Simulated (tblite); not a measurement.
# Run report: C5H6Cl2Si, geometry relaxation

- system: C5H6Cl2Si
- method: GFN2-xTB geometry optimisation, gas phase (tblite 0.8.0)

It belongs to a series of runs on one base structure; here: H on C replaced by CHCl2.

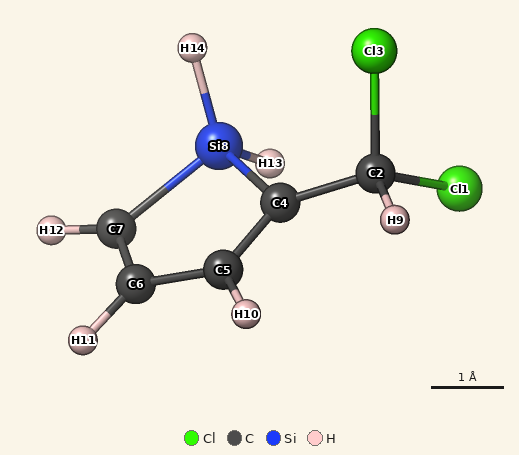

*The input geometry (ball-and-stick view, seen at a tilt; atoms are numbered from 1 in the order of the input).*

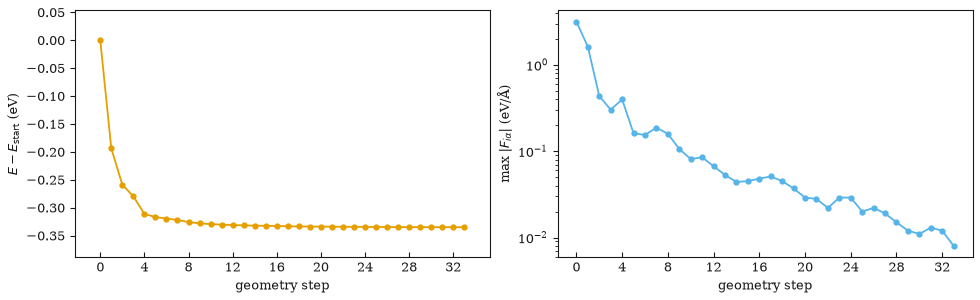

*Progress of the relaxation, step by step (steps are counted from 0).*

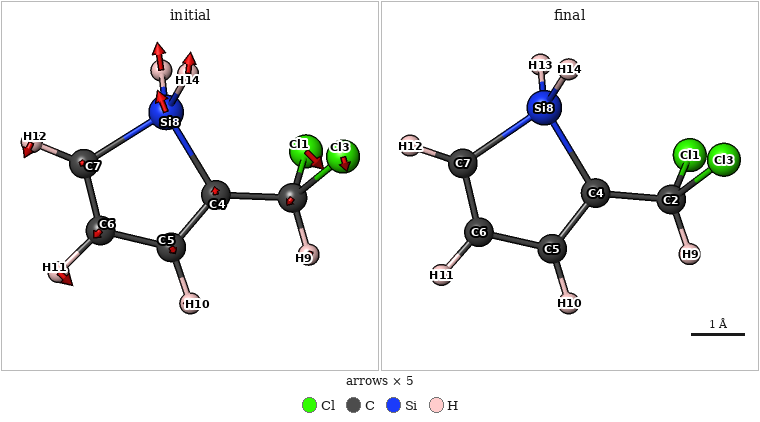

*Before (left) and after (right) the relaxation, at one scale (ball-and-stick view, seen at a tilt). The red arrows give the displacements, magnified 5 times.*

The energy falls by 0.335 eV in 33 geometry steps. Largest force component: 3.2 eV/Å at the start, 0.008 eV/Å at the end. H13 moves most after the best rigid fit: 0.11 Å. Largest moves by element: H 0.11 Å, Cl 0.10 Å, Si 0.09 Å, C 0.04 Å. Among the contacts that change: C4–Si8 1.841 → 1.900 Å, C5–C6 1.406 → 1.453 Å, C5–H10 1.123 → 1.081 Å, C7–Si8 1.853 → 1.888 Å. Among the angles that change: C4–C2–H9 108.9° → 114.1°, C2–C4–C5 128.7° → 123.6°, C7–C6–H11 119.6° → 124.4°. (Atoms are counted from 1 in the order of the input.)

The input and output of the run follow.

The input
```
{"job": {"kind": "relax", "xc": "GFN2-xTB", "basis": "xTB"}, "charge": 0, "multiplicity": 1}
Cl     2.568500     0.717000    -1.486700
C      2.049400    -0.191100    -0.052100
Cl     2.702200     0.603700     1.399100
C      0.568400    -0.190300    -0.022200
C     -0.251800    -1.213100    -0.035400
C     -1.631600    -0.947000    -0.007100
C     -2.008300     0.301600     0.054500
Si    -0.466100     1.328900     0.078300
H      2.410200    -1.250100    -0.107300
H      0.163800    -2.254800    -0.092800
H     -2.407400    -1.760200    -0.027100
H     -3.036800     0.668000     0.096300
H     -0.344000     2.133200    -1.132300
H     -0.317100     2.053700     1.312700
```

The first line tells a small driver script what to run in tblite; the rest is the geometry in Å.

Run as:
```bash
OMP_NUM_THREADS=1 python <driver script> task.json out
```

The program's output
```
step      E/eV     max force
  0    -667.30395    3.555
  1    -667.49760    1.720
  2    -667.56252    0.451
  3    -667.58350    0.377
  4    -667.61493    0.441
  5    -667.62062    0.232
  6    -667.62331    0.162
  7    -667.62578    0.190
  8    -667.62959    0.170
  9    -667.63180    0.114
 10    -667.63324    0.093
 11    -667.63414    0.097
 12    -667.63491    0.076
 13    -667.63550    0.059
 14    -667.63594    0.052
 15    -667.63632    0.052
 16    -667.63671    0.061
 17    -667.63709    0.058
 18    -667.63740    0.046
 19    -667.63760    0.037
 20    -667.63774    0.034
 21    -667.63786    0.032
 22    -667.63800    0.028
 23    -667.63814    0.035
 24    -667.63827    0.033
 25    -667.63839    0.025
 26    -667.63849    0.023
 27    -667.63857    0.023
 28    -667.63862    0.016
 29    -667.63866    0.013
 30    -667.63869    0.011
 31    -667.63871    0.013
 32    -667.63873    0.012
 33    -667.63874    0.008
```

Trajectory as extended XYZ (Å, eV, eV/Å), 8 of the 34 frames kept, from step=0 to step=33
```
14
Properties=species:S:1:pos:R:3:forces:R:3 step=0 energy=-667.30395
Cl    2.5685    0.7170   -1.4867    0.1940  -0.0870  -0.0510
C     2.0494   -0.1911   -0.0521   -0.5570  -1.0670  -0.0900
Cl    2.7022    0.6037    1.3991    0.0300  -0.1220  -0.0370
C     0.5684   -0.1903   -0.0222    1.4760   1.1840   0.2410
C    -0.2518   -1.2131   -0.0354    1.5060  -3.1680  -0.2490
C    -1.6316   -0.9470   -0.0071   -2.4880  -2.5390  -0.0270
C    -2.0083    0.3016    0.0545   -1.1730   2.0520   0.1530
Si   -0.4661    1.3289    0.0783   -0.1460   1.7600  -0.3050
H     2.4102   -1.2501   -0.1073    0.2200   0.8030   0.0220
H     0.1638   -2.2548   -0.0928   -0.6690   0.7770   0.0670
H    -2.4074   -1.7602   -0.0271    1.0310   0.4820  -0.0050
H    -3.0368    0.6680    0.0963    0.4490  -0.4020  -0.0540
H    -0.3440    2.1332   -1.1323    0.0260   0.0930  -0.0240
H    -0.3171    2.0537    1.3127    0.1030   0.2330   0.3580
14
Properties=species:S:1:pos:R:3:forces:R:3 step=5 energy=-667.62062
Cl    2.5910    0.6979   -1.4881    0.0160  -0.0930   0.0010
C     2.0232   -0.2157   -0.0560   -0.0010   0.0470   0.0220
Cl    2.7075    0.5831    1.3915   -0.0010  -0.0630   0.0100
C     0.5556   -0.1796   -0.0027    0.1590   0.1610  -0.0500
C    -0.2379   -1.2564   -0.0441   -0.0280  -0.1610   0.0380
C    -1.6661   -0.9758   -0.0040   -0.1030   0.0080  -0.0050
C    -2.0169    0.3161    0.0577   -0.0390  -0.0300  -0.0050
Si   -0.4823    1.4072    0.0717   -0.0090  -0.1120   0.0470
H     2.4520   -1.2196   -0.1091    0.0260   0.0290  -0.0190
H     0.1376   -2.2756   -0.0928   -0.1580   0.1490  -0.0100
H    -2.3816   -1.7878   -0.0285    0.1000  -0.0110   0.0070
H    -3.0418    0.6469    0.0932    0.0050  -0.1140  -0.0080
H    -0.3368    2.1705   -1.1627    0.0140   0.1060   0.0620
H    -0.3042    2.0883    1.3518    0.0200   0.0840  -0.0890
14
Properties=species:S:1:pos:R:3:forces:R:3 step=9 energy=-667.63180
Cl    2.6001    0.6791   -1.4919    0.0430   0.0300  -0.0510
C     2.0260   -0.2130   -0.0545    0.0230  -0.0430  -0.0320
Cl    2.7099    0.5695    1.3963    0.0170   0.0190   0.0490
C     0.5595   -0.1741   -0.0086   -0.0280  -0.0170   0.0270
C    -0.2410   -1.2494   -0.0380    0.0040   0.0440  -0.0430
C    -1.6692   -0.9776   -0.0037    0.0760   0.0650   0.0240
C    -2.0228    0.3119    0.0574   -0.0040  -0.0320   0.0040
Si   -0.4866    1.4033    0.0742   -0.0200   0.0840  -0.0470
H     2.4616   -1.2119   -0.1125   -0.0280  -0.0730   0.0150
H     0.1098   -2.2673   -0.0952    0.0600  -0.0970   0.0060
H    -2.3657   -1.8013   -0.0274   -0.0300  -0.0410   0.0020
H    -3.0498    0.6238    0.0912   -0.0980   0.0140  -0.0050
H    -0.3341    2.1953   -1.1475   -0.0150   0.0140   0.1060
H    -0.2984    2.1114    1.3381    0.0010   0.0340  -0.0570
14
Properties=species:S:1:pos:R:3:forces:R:3 step=14 energy=-667.63594
Cl    2.6122    0.6741   -1.4976    0.0100  -0.0270   0.0420
C     2.0300   -0.2170   -0.0578   -0.0130  -0.0050   0.0120
Cl    2.7129    0.5644    1.4008   -0.0010  -0.0200  -0.0440
C     0.5611   -0.1719   -0.0086   -0.0120  -0.0140  -0.0290
C    -0.2376   -1.2491   -0.0426   -0.0070   0.0210   0.0210
C    -1.6664   -0.9770   -0.0009    0.0070  -0.0070  -0.0160
C    -2.0313    0.3102    0.0582    0.0220  -0.0290  -0.0010
Si   -0.4947    1.4057    0.0734    0.0100  -0.0080  -0.0030
H     2.4574   -1.2222   -0.1107   -0.0360   0.0150   0.0020
H     0.1107   -2.2724   -0.0948    0.0330   0.0400  -0.0040
H    -2.3588   -1.8064   -0.0254   -0.0110   0.0010   0.0090
H    -3.0642    0.6142    0.0894    0.0250  -0.0100   0.0030
H    -0.3360    2.2165   -1.1293   -0.0170   0.0250  -0.0020
H    -0.2960    2.1306    1.3237   -0.0090   0.0190   0.0080
14
Properties=species:S:1:pos:R:3:forces:R:3 step=19 energy=-667.63760
Cl    2.6231    0.6656   -1.4915    0.0120  -0.0090  -0.0300
C     2.0263   -0.2210   -0.0581    0.0050   0.0070  -0.0080
Cl    2.7153    0.5578    1.3946    0.0040  -0.0030   0.0370
C     0.5586   -0.1684   -0.0145    0.0090   0.0260   0.0100
C    -0.2362   -1.2479   -0.0422    0.0070  -0.0060  -0.0140
C    -1.6650   -0.9810   -0.0025   -0.0110  -0.0100   0.0130
C    -2.0296    0.3057    0.0583   -0.0010   0.0150  -0.0040
Si   -0.4966    1.4084    0.0725   -0.0120   0.0070   0.0050
H     2.4434   -1.2294   -0.1088   -0.0110  -0.0180  -0.0030
H     0.1248   -2.2662   -0.0952   -0.0030   0.0070   0.0030
H    -2.3594   -1.8091   -0.0219    0.0110  -0.0030  -0.0030
H    -3.0630    0.6074    0.0898    0.0160   0.0000   0.0040
H    -0.3437    2.2340   -1.1209   -0.0160   0.0030  -0.0190
H    -0.2987    2.1437    1.3182   -0.0110  -0.0160   0.0070
14
Properties=species:S:1:pos:R:3:forces:R:3 step=24 energy=-667.63827
Cl    2.6318    0.6566   -1.4957    0.0060  -0.0110   0.0160
C     2.0271   -0.2208   -0.0589   -0.0040  -0.0070   0.0050
Cl    2.7167    0.5514    1.3999    0.0000  -0.0140  -0.0220
C     0.5594   -0.1622   -0.0156   -0.0050   0.0010  -0.0110
C    -0.2336   -1.2439   -0.0442    0.0050   0.0160   0.0130
C    -1.6633   -0.9823   -0.0006    0.0190   0.0230  -0.0140
C    -2.0280    0.3046    0.0575   -0.0060   0.0020   0.0070
Si   -0.4995    1.4124    0.0712    0.0090   0.0080  -0.0110
H     2.4328   -1.2346   -0.1086    0.0090   0.0100   0.0040
H     0.1304   -2.2607   -0.0948    0.0040  -0.0070  -0.0030
H    -2.3562   -1.8116   -0.0209    0.0130   0.0000   0.0050
H    -3.0602    0.6060    0.0916   -0.0290   0.0070   0.0020
H    -0.3536    2.2410   -1.1230   -0.0130  -0.0160   0.0100
H    -0.3044    2.1437    1.3200   -0.0100  -0.0120  -0.0010
14
Properties=species:S:1:pos:R:3:forces:R:3 step=28 energy=-667.63862
Cl    2.6386    0.6495   -1.4959    0.0110   0.0070   0.0020
C     2.0274   -0.2216   -0.0589    0.0020  -0.0060  -0.0070
Cl    2.7180    0.5452    1.3998    0.0130   0.0090   0.0040
C     0.5602   -0.1580   -0.0180    0.0010   0.0000  -0.0030
C    -0.2312   -1.2403   -0.0438   -0.0100  -0.0030  -0.0080
C    -1.6606   -0.9799   -0.0016   -0.0150  -0.0020   0.0060
C    -2.0294    0.3058    0.0582   -0.0040   0.0090  -0.0010
Si   -0.5011    1.4147    0.0696   -0.0090  -0.0050   0.0070
H     2.4285   -1.2368   -0.1076    0.0100  -0.0120   0.0030
H     0.1336   -2.2575   -0.0949   -0.0030   0.0130   0.0030
H    -2.3503   -1.8119   -0.0195    0.0020   0.0030   0.0000
H    -3.0629    0.6060    0.0932    0.0060  -0.0080   0.0000
H    -0.3619    2.2430   -1.1240   -0.0030   0.0000  -0.0070
H    -0.3096    2.1413    1.3212   -0.0020  -0.0020   0.0020
14
Properties=species:S:1:pos:R:3:forces:R:3 step=33 energy=-667.63874
Cl    2.6435    0.6484   -1.4949    0.0050  -0.0010   0.0010
C     2.0285   -0.2231   -0.0596    0.0000   0.0030   0.0020
Cl    2.7208    0.5445    1.3993    0.0010   0.0000  -0.0020
C     0.5608   -0.1568   -0.0196    0.0010   0.0050   0.0000
C    -0.2319   -1.2384   -0.0449    0.0050   0.0000   0.0020
C    -1.6613   -0.9789   -0.0011    0.0020  -0.0010  -0.0030
C    -2.0305    0.3065    0.0584    0.0000  -0.0010   0.0010
Si   -0.5023    1.4151    0.0695    0.0040   0.0030  -0.0010
H     2.4290   -1.2391   -0.1067   -0.0010   0.0030  -0.0010
H     0.1338   -2.2548   -0.0945   -0.0030  -0.0070  -0.0010
H    -2.3495   -1.8118   -0.0191   -0.0080  -0.0010   0.0010
H    -3.0642    0.6050    0.0938   -0.0040   0.0010   0.0010
H    -0.3655    2.2429   -1.1253   -0.0020  -0.0020   0.0020
H    -0.3119    2.1399    1.3224   -0.0010  -0.0010  -0.0020
```

Key numbers

| quantity | value |
| --- | --- |
| outcome | converged |
| total energy | −667.6387 eV |
| hardware | 1 CPU thread, shared host |
| wall time | 0.9 s |
| peak memory | 0.18 GiB |

Hardware used: one thread of Intel Xeon at 2.5 GHz. The machine was shared with other jobs.
